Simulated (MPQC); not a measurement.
# doublet CHF−: a chain of runs

We compute a series of 13 runs (UKMLYP/3-21G, KMLYP/6-31G, UKMLYP/6-31G, KMLYP/6-31+G*, UKMLYP/6-31+G*, KMLYP/6-31++G**, UKMLYP/6-31++G**, KMLYP/6-311++G**, and more) of CHF. 

The results are computed with MPQC 2.3.1.

4 further runs of the same task are left out: 4 set aside as unsound or not needed.

## Step 1: The system as given

The species is CHF− (3 atoms), meant as a doublet with charge -1. SMILES of the parent species: `[CH]F`. The shape is that of a GFN2-xTB optimisation. That shape belongs to the parent species and isn't relaxed for this state.

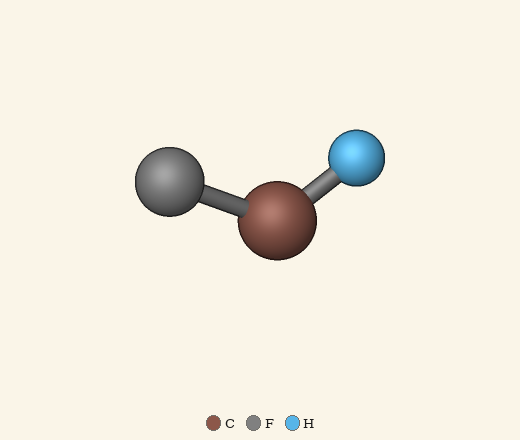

Viewed from a chosen angle; carbon brown, fluorine grey, hydrogen blue.

## Step 2: The energy at UKMLYP/3-21G (run 1)

job.in reads:

```
% CHF
molecule<Molecule>: (
    symmetry = c1
    unit = angstrom
    { atoms geometry } = {
        C  [ -0.128130    -0.359190    -0.106370 ]
        F  [ 0.969610    -0.011280     0.530170 ]
        H  [ -0.841470     0.370470    -0.423800 ]
    }
)
basis<GaussianBasisSet>: (
    name = "3-21G"
    molecule = $:molecule
    basisdir = "."
    puream = yes
)
mpqc: (
    checkpoint = no
    savestate = no
    restart = no
    do_energy = yes
    do_gradient = no
    optimize = no
    mole<UKS>: (
        molecule = $:molecule
        basis = $:basis
        total_charge = -1
        multiplicity = 2
        memory = 1000000000
        print_evals = yes
        print_npa = yes
        maxiter = 70
        value_accuracy = 1e-08
        functional<StdDenFunctional>: ( name = "KMLYP" )
        integrator<RadialAngularIntegrator>: ( grid = fine )
        guess_wavefunction<UHF>: (
            molecule = $:molecule
            total_charge = -1
            multiplicity = 2
            memory = 1000000000
            value_accuracy = 1e-3
            basis<GaussianBasisSet>: (
                name = "STO-3G"
                molecule = $:molecule
            )
        )
    )
)
```

The basis set 3-21G is read from a file made from the Basis Set Exchange's data (not shown).

Launch:

```
$ mpqc job.in > job.out
```

The program printed:

```text
MPQC: Massively Parallel Quantum Chemistry
                                   Version 2.3.1

  Using IntegralV3 by default for molecular integrals evaluation

      USCF::init: total charge = -1

      alpha = [ 9 ]
      beta  = [ 8 ]

  USCF::init: total charge = -1

  alpha = [ 9 ]
  beta  = [ 8 ]

  Molecular formula CHF

  MPQC options:
    matrixkit     = <ReplSCMatrixKit>
    restart       = no
    checkpoint    = no
    savestate     = no
    do_energy     = yes
    do_gradient   = no
    optimize      = no
    write_pdb     = no
    print_mole    = yes
    print_timings = yes

  SCF::compute: energy accuracy = 1.0000000e-08

  nuclear repulsion energy =   26.9760262675

  Projecting guess wavefunction into the present basis set

      SCF::compute: energy accuracy = 1.0000000e-03

      nuclear repulsion energy =   26.9760262675

      Starting from core Hamiltonian guess

      Using symmetric orthogonalization.
      n(basis):            11
      Maximum orthogonalization residual = 1.80084
      Minimum orthogonalization residual = 0.292059
      Beginning iterations.  Basis is STO-3G.
      iter     1 energy = -134.9993725584 delta = 6.50397e-01
      iter     2 energy = -135.4969405537 delta = 1.15167e-01
      iter     3 energy = -135.5447393856 delta = 4.65139e-02
      iter     4 energy = -135.5518974059 delta = 2.12409e-02
      iter     5 energy = -135.5527757163 delta = 7.07186e-03
      iter     6 energy = -135.5529567508 delta = 3.07419e-03

      <S^2>exact = 0.750000
      <S^2>      = 0.751515

      total scf energy = -135.5529567508

      Projecting the guess density.

        The number of electrons in the guess density = 9
        Using symmetric orthogonalization.
        n(basis):            20
        Maximum orthogonalization residual = 2.99632
        Minimum orthogonalization residual = 0.054466
        The number of electrons in the projected density = 8.955

      Projecting the guess density.

        The number of electrons in the guess density = 8
        The number of electrons in the projected density = 7.9598

  Beginning iterations.  Basis is 3-21G.
  Integrated electron density error = -0.003062816336
  iter     1 energy = -136.9539190224 delta = 2.81862e-01
  Integrated electron density error = -0.002938705366
  iter     2 energy = -137.2379352578 delta = 7.08337e-02
  Integrated electron density error = -0.003193296726
  iter     3 energy = -137.2646177866 delta = 1.40288e-02
  Integrated electron density error = 0.000141813686
  iter     4 energy = -137.2681407206 delta = 4.49273e-03
  Integrated electron density error = 0.000141670738
  iter     5 energy = -137.2685324089 delta = 2.10837e-03
  Integrated electron density error = 0.000003167416
  iter     6 energy = -137.2686008583 delta = 9.91539e-04
  Integrated electron density error = 0.000003153003
  iter     7 energy = -137.2686201843 delta = 3.88950e-04
  Integrated electron density error = 0.000003146338
  iter     8 energy = -137.2686247130 delta = 1.82142e-04
  Integrated electron density error = 0.000003995737
  iter     9 energy = -137.2686274674 delta = 8.23394e-05
  Integrated electron density error = 0.000003995915
  iter    10 energy = -137.2686276684 delta = 3.92180e-05
  [... 50 further iterations ...]
  Integrated electron density error = 0.000003995749
  iter    61 energy = -137.2686291049 delta = 2.43839e-06
  Integrated electron density error = 0.000003995701
  iter    62 energy = -137.2686291050 delta = 2.67003e-06
  Integrated electron density error = 0.000003995698
  iter    63 energy = -137.2686291047 delta = 9.15684e-07
  Integrated electron density error = 0.000003995758
  iter    64 energy = -137.2686291020 delta = 4.23320e-06
  Integrated electron density error = 0.000003995796
  iter    65 energy = -137.2686291027 delta = 2.85903e-06
  Integrated electron density error = 0.000003995817
  iter    66 energy = -137.2686291025 delta = 1.78009e-06
  Integrated electron density error = 0.000003995831
  iter    67 energy = -137.2686291024 delta = 1.31683e-06
  Integrated electron density error = 0.000003995842
  iter    68 energy = -137.2686291011 delta = 9.49383e-07
  Integrated electron density error = 0.000003995849
  iter    69 energy = -137.2686291007 delta = 6.82452e-07
  Integrated electron density error = 0.000003995855
  iter    70 energy = -137.2686291004 delta = 5.19608e-07

  <S^2>exact = 0.750000
  <S^2>      = 0.751278

  total scf energy = -137.2686291004
ERROR: SC EXCEPTION RAISED:
terminate called after throwing an instance of 'sc::ToleranceExceeded'
```

Wall time 5.7 s (1 thread of Arm Neoverse V2, shared host); peak memory 0.081 GiB.

The iterations ended before the threshold was met.

## Step 3: Singlet neutral CHF: the energy at KMLYP/6-31G (run 2)

Edit job.in of step 2 so:

```diff
@@ -11,3 +11,3 @@
 basis<GaussianBasisSet>: (
-    name = "3-21G"
+    name = "6-31G"
     molecule = $:molecule
@@ -23,7 +23,6 @@
     optimize = no
-    mole<UKS>: (
+    mole<CLKS>: (
         molecule = $:molecule
         basis = $:basis
-        total_charge = -1
-        multiplicity = 2
+        total_charge = 0
         memory = 1000000000
@@ -35,6 +34,5 @@
         integrator<RadialAngularIntegrator>: ( grid = fine )
-        guess_wavefunction<UHF>: (
+        guess_wavefunction<CLHF>: (
             molecule = $:molecule
-            total_charge = -1
-            multiplicity = 2
+            total_charge = 0
             memory = 1000000000
```

The basis set 6-31G is read from a file made from the Basis Set Exchange's data (not shown).

Launch:

```
$ mpqc job.in > job.out
```

The program printed (excerpt; [...] marks lines left out):

```text
MPQC: Massively Parallel Quantum Chemistry
[...]
      CLSCF::init: total charge = 0
[...]
      nbasis = 11
[...]
      iter     1 energy = -135.0201501587 delta = 6.31232e-01
[...]
  Integrated electron density error = -0.000912029142
  iter     1 energy = -137.7264986202 delta = 2.81557e-01
  Integrated electron density error = -0.000092821251
  iter     2 energy = -137.8748721942 delta = 6.54186e-02
[...]
  Integrated electron density error = -0.000003622127
  iter    14 energy = -137.9195438134 delta = 1.52980e-07
  Integrated electron density error = -0.000003622127
  iter    15 energy = -137.9195438134 delta = 4.71262e-08
  Integrated electron density error = -0.000003622128
  iter    16 energy = -137.9195438134 delta = 1.81395e-08
  Integrated electron density error = -0.000003622128
  iter    17 energy = -137.9195438134 delta = 1.96532e-08
[...]
  LUMO is     9   A =  -0.132917
  total scf energy = -137.9195438134
Value of the MolecularEnergy: -137.9195438134
[...]
        symmetry = c1
[...]
```

It took 0.93 s on 1 thread of Arm Neoverse V2, shared host; peak memory 0.081 GiB.

Runs 3 to 12 aren't shown in full; the table further down has their settings and results.

## Step 4: The energy at UKMLYP/6-311++G(3df,3pd) (run 13)

Edit job.in of step 3 so:

```diff
@@ -11,3 +11,3 @@
 basis<GaussianBasisSet>: (
-    name = "6-31G"
+    name = "6-311++G(3df,3pd)"
     molecule = $:molecule
@@ -23,6 +23,7 @@
     optimize = no
-    mole<CLKS>: (
+    mole<UKS>: (
         molecule = $:molecule
         basis = $:basis
-        total_charge = 0
+        total_charge = -1
+        multiplicity = 2
         memory = 1000000000
@@ -34,5 +35,6 @@
         integrator<RadialAngularIntegrator>: ( grid = fine )
-        guess_wavefunction<CLHF>: (
+        guess_wavefunction<UHF>: (
             molecule = $:molecule
-            total_charge = 0
+            total_charge = -1
+            multiplicity = 2
             memory = 1000000000
```

The basis set 6-311++G(3df,3pd) is read from a file made from the Basis Set Exchange's data (not shown).

Launch:

```
$ mpqc job.in > job.out
```

The program printed:

```text
MPQC: Massively Parallel Quantum Chemistry
                                   Version 2.3.1

  Using IntegralV3 by default for molecular integrals evaluation

      USCF::init: total charge = -1

      alpha = [ 9 ]
      beta  = [ 8 ]

  USCF::init: total charge = -1

  alpha = [ 9 ]
  beta  = [ 8 ]

  Molecular formula CHF

  MPQC options:
    matrixkit     = <ReplSCMatrixKit>
    restart       = no
    checkpoint    = no
    savestate     = no
    do_energy     = yes
    do_gradient   = no
    optimize      = no
    write_pdb     = no
    print_mole    = yes
    print_timings = yes

  SCF::compute: energy accuracy = 1.0000000e-08

  nuclear repulsion energy =   26.9760262675

  Projecting guess wavefunction into the present basis set

      SCF::compute: energy accuracy = 1.0000000e-03

      nuclear repulsion energy =   26.9760262675

      Starting from core Hamiltonian guess

      Using symmetric orthogonalization.
      n(basis):            11
      Maximum orthogonalization residual = 1.80084
      Minimum orthogonalization residual = 0.292059
      Beginning iterations.  Basis is STO-3G.
      iter     1 energy = -134.9993725584 delta = 6.50397e-01
      iter     2 energy = -135.4969405537 delta = 1.15167e-01
      iter     3 energy = -135.5447393856 delta = 4.65139e-02
      iter     4 energy = -135.5518974059 delta = 2.12409e-02
      iter     5 energy = -135.5527757163 delta = 7.07186e-03
      iter     6 energy = -135.5529567508 delta = 3.07419e-03

      <S^2>exact = 0.750000
      <S^2>      = 0.751515

      total scf energy = -135.5529567508

      Projecting the guess density.

        The number of electrons in the guess density = 9
        Using symmetric orthogonalization.
        n(basis):            96
        Maximum orthogonalization residual = 5.95046
        Minimum orthogonalization residual = 0.000765961
        The number of electrons in the projected density = 8.99511

      Projecting the guess density.

        The number of electrons in the guess density = 8
        The number of electrons in the projected density = 7.99573

  Beginning iterations.  Basis is 6-311++G(3df,3pd).
  Integrated electron density error = -0.001204675150
  iter     1 energy = -137.3853765900 delta = 4.57196e-02
  Integrated electron density error = -0.001250531345
  iter     2 energy = -138.0893200964 delta = 2.01038e-02
  Integrated electron density error = -0.000130087062
  iter     3 energy = -138.1237892638 delta = 4.14186e-03
  Integrated electron density error = -0.000119449098
  iter     4 energy = -138.1324086460 delta = 2.40799e-03
  Integrated electron density error = -0.000115162968
  iter     5 energy = -138.1356150202 delta = 1.49275e-03
  Integrated electron density error = -0.000112916301
  iter     6 energy = -138.1371629040 delta = 1.05747e-03
  Integrated electron density error = 0.000024807406
  iter     7 energy = -138.1380096799 delta = 8.14065e-04
  Integrated electron density error = 0.000027013017
  iter     8 energy = -138.1383936058 delta = 5.89314e-04
  Integrated electron density error = 0.000028492997
  iter     9 energy = -138.1385945822 delta = 4.19398e-04
  Integrated electron density error = 0.000029611526
  iter    10 energy = -138.1387524859 delta = 3.78735e-04
  [... 50 further iterations ...]
  Integrated electron density error = 0.000005008114
  iter    61 energy = -138.1390413453 delta = 6.19075e-06
  Integrated electron density error = 0.000005011639
  iter    62 energy = -138.1390409092 delta = 9.76323e-06
  Integrated electron density error = 0.000005013555
  iter    63 energy = -138.1390406718 delta = 6.67953e-06
  Integrated electron density error = 0.000005013799
  iter    64 energy = -138.1390405449 delta = 4.96771e-06
  Integrated electron density error = 0.000005013197
  iter    65 energy = -138.1390404667 delta = 4.18275e-06
  Integrated electron density error = 0.000005012060
  iter    66 energy = -138.1390404608 delta = 2.49864e-06
  Integrated electron density error = 0.000005011099
  iter    67 energy = -138.1390404669 delta = 1.75753e-06
  Integrated electron density error = 0.000005010195
  iter    68 energy = -138.1390404948 delta = 1.61987e-06
  Integrated electron density error = 0.000005008299
  iter    69 energy = -138.1390405434 delta = 2.73385e-06
  Integrated electron density error = 0.000005008935
  iter    70 energy = -138.1390405982 delta = 2.07133e-06

  <S^2>exact = 0.750000
  <S^2>      = 0.826750

  total scf energy = -138.1390405982
ERROR: SC EXCEPTION RAISED:
terminate called after throwing an instance of 'sc::ToleranceExceeded'
```

It took 2 min on 1 thread of Arm Neoverse V2, shared host; peak memory 0.53 GiB.

No converged result was reached.

## Step 5: Overview of the runs

| run | level | partner | energy (Eh) | wall time |
| --- | --- | --- | --- | --- |
| 1 | UKMLYP/3-21G | anion | not converged | 5.7 s |
| 2 | KMLYP/6-31G | base | -137.919544 | 0.93 s |
| 3 | UKMLYP/6-31G | anion | not converged | 6 s |
| 4 | KMLYP/6-31+G* (spherical functions) | base | -137.963890 | 2.9 s |
| 5 | UKMLYP/6-31+G* (spherical functions) | anion | not converged | 17 s |
| 6 | KMLYP/6-31++G** (spherical functions) | base | -137.967471 | 3 s |
| 7 | UKMLYP/6-31++G** (spherical functions) | anion | not converged | 21 s |
| 8 | KMLYP/6-311++G** | base | -138.005458 | 5.1 s |
| 9 | UKMLYP/6-311++G** | anion | not converged | 34 s |
| 10 | KMLYP/6-311++G(2d,2p) | base | -138.009466 | 8.7 s |
| 11 | UKMLYP/6-311++G(2d,2p) | anion | not converged | 54 s |
| 12 | KMLYP/6-311++G(3df,3pd) | base | -138.015985 | 21 s |
| 13 | UKMLYP/6-311++G(3df,3pd) | anion | not converged | 2 min |

Convergence of the total energy of singlet CHF with the basis set, against the last point:

| basis set | from the last (mEh) | wall time |
| --- | --- | --- |
| 6-31G | +96.441 | 0.93 s |
| 6-31+G* | +52.095 | 2.9 s |
| 6-31++G** | +48.513 | 3 s |
| 6-311++G** | +10.527 | 5.1 s |
| 6-311++G(2d,2p) | +6.519 | 8.7 s |
| 6-311++G(3df,3pd) | +0.000 | 21 s |

Convergence of the HOMO energy of singlet CHF with the basis set, against the last point:

| basis set | from the last (eV) | wall time |
| --- | --- | --- |
| 6-31G | +0.4339 | 0.93 s |
| 6-31+G* | +0.1227 | 2.9 s |
| 6-31++G** | +0.0986 | 3 s |
| 6-311++G** | -0.0047 | 5.1 s |
| 6-311++G(2d,2p) | +0.0119 | 8.7 s |
| 6-311++G(3df,3pd) | +0.0000 | 21 s |

## Step 6: Results

| quantity | value |
| --- | --- |
| singlet neutral CHF, run 12: total energy | -138.01598 Eh |
| singlet neutral CHF, run 12: HOMO energy | -7.16 eV |
| singlet neutral CHF, run 12: LUMO energy | -4.10 eV |
| singlet neutral CHF, run 12: HOMO–LUMO gap | 3.06 eV |

In words: For the total energy of singlet CHF to stay within 10 mEh of the last point, 6-311++G(2d,2p) is the first point of the series from which all later ones do (8.7 s against 21 s). For the HOMO energy of singlet CHF to stay within 0.1 eV of the last point, 6-31++G** is the first point of the series from which all later ones do (3 s against 21 s). For the HOMO energy of singlet CHF to stay within 0.02 eV of the last point, 6-311++G** is the first point of the series from which all later ones do (5.1 s against 21 s). The HOMO–LUMO gap runs from 2.93 eV (KMLYP/6-31+G*) to 3.11 eV (KMLYP/6-31G). All runs together took 5 min, the longest 2 min. 7 of the 13 runs did not end normally.
